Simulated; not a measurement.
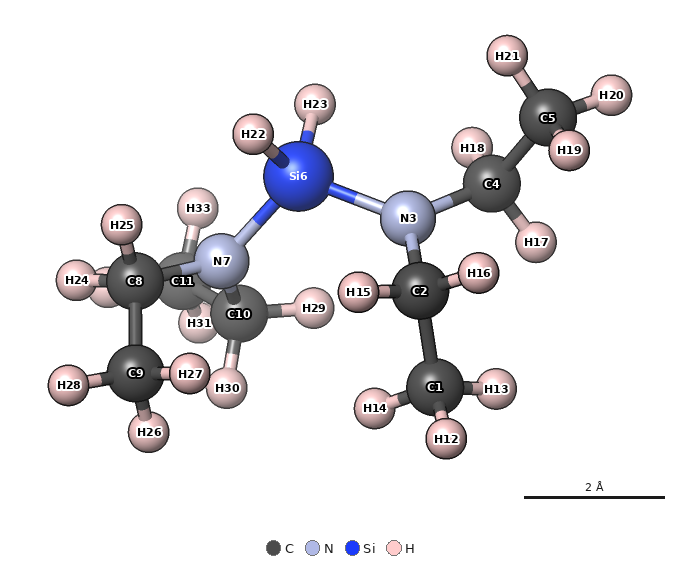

*The input geometry (ball-and-stick view, seen at a tilt; atoms are numbered from 1 in the order of the input).*

C8H22N2Si: single-point calculation

C8H22N2Si, SMILES CCN(CC)[SiH2]N(CC)CC, set up with RKS SPW92/def2-TZVP.

The geometry comes from this level: PBE0-D4/def2-TZVP.

**The input**
```yaml
crystal:
  periodic: [false, false, false]
  atoms:
    - {symbol: C, position_ang: [-0.974635, -0.774251, -2.202329]}
    - {symbol: C, position_ang: [-0.345523, 0.585842, -1.943164]}
    - {symbol: N, position_ang: [-0.698758, 1.159249, -0.659091]}
    - {symbol: C, position_ang: [-1.997855, 1.790705, -0.572623]}
    - {symbol: C, position_ang: [-2.066635, 3.163725, -1.224732]}
    - {symbol: Si, position_ang: [0.433920, 1.115226, 0.625693]}
    - {symbol: N, position_ang: [0.949350, -0.472956, 1.018326]}
    - {symbol: C, position_ang: [2.329954, -0.905693, 0.995127]}
    - {symbol: C, position_ang: [2.653263, -1.863385, -0.142234]}
    - {symbol: C, position_ang: [-0.025112, -1.441721, 1.480317]}
    - {symbol: C, position_ang: [-0.028346, -1.641705, 2.988456]}
    - {symbol: H, position_ang: [-0.701744, -1.146353, -3.193601]}
    - {symbol: H, position_ang: [-2.065115, -0.723908, -2.155931]}
    - {symbol: H, position_ang: [-0.636668, -1.497876, -1.458041]}
    - {symbol: H, position_ang: [0.744898, 0.487785, -1.993769]}
    - {symbol: H, position_ang: [-0.615634, 1.278803, -2.750193]}
    - {symbol: H, position_ang: [-2.758726, 1.136041, -1.018524]}
    - {symbol: H, position_ang: [-2.263948, 1.885228, 0.484178]}
    - {symbol: H, position_ang: [-1.802885, 3.120661, -2.284140]}
    - {symbol: H, position_ang: [-3.076632, 3.576402, -1.152289]}
    - {symbol: H, position_ang: [-1.376802, 3.855107, -0.735136]}
    - {symbol: H, position_ang: [1.707432, 1.823686, 0.308726]}
    - {symbol: H, position_ang: [-0.285998, 1.795024, 1.742745]}
    - {symbol: H, position_ang: [2.598934, -1.372299, 1.952171]}
    - {symbol: H, position_ang: [2.964537, -0.019618, 0.907171]}
    - {symbol: H, position_ang: [2.044505, -2.769315, -0.094926]}
    - {symbol: H, position_ang: [2.471957, -1.387753, -1.109163]}
    - {symbol: H, position_ang: [3.702068, -2.169495, -0.102035]}
    - {symbol: H, position_ang: [-1.017658, -1.108857, 1.157021]}
    - {symbol: H, position_ang: [0.134960, -2.406315, 0.981157]}
    - {symbol: H, position_ang: [-0.782225, -2.378103, 3.279329]}
    - {symbol: H, position_ang: [0.939087, -1.999569, 3.348026]}
    - {symbol: H, position_ang: [-0.250364, -0.702212, 3.499780]}
basis:
  gaussian: {orbitals: def2-TZVP, fitting: {mean_field: cc-pVTZ-jkfit}}
hamiltonian: {xc: {name: SPW92}}
scf: {lower_state_search: light}
kpoints: {mp_grid: {grid: [2, 2, 2]}}
output: {forces: true}
```

Launch command:
```bash
dft run in.yaml --threads 11 --pin off --events-out ev --progress --plain --max-ram 110592MiB --backend cuda --devices 0, --max-vram 75GiB
```

**Output**
```
Error: invalid value for `basis.gaussian`: such a run doesn't read kpoints; remove what it names
```

**What the run reported**

```json
{"quantity": "outcome", "value": "refused by the program"}
{"quantity": "hardware", "value": "11 CPU threads, shared host"}
```

This input holds a deliberate fault: key. The program refused the input: “invalid value for `basis.gaussian`: such a run doesn't read kpoints; remove what it names”

The run behind this (33 atoms in its input) lasted 0.05 s of wall time on one NVIDIA H100 GPU, with 11 threads of AMD EPYC 7R13. The machine was shared, so the time is rough. The program was a development build.
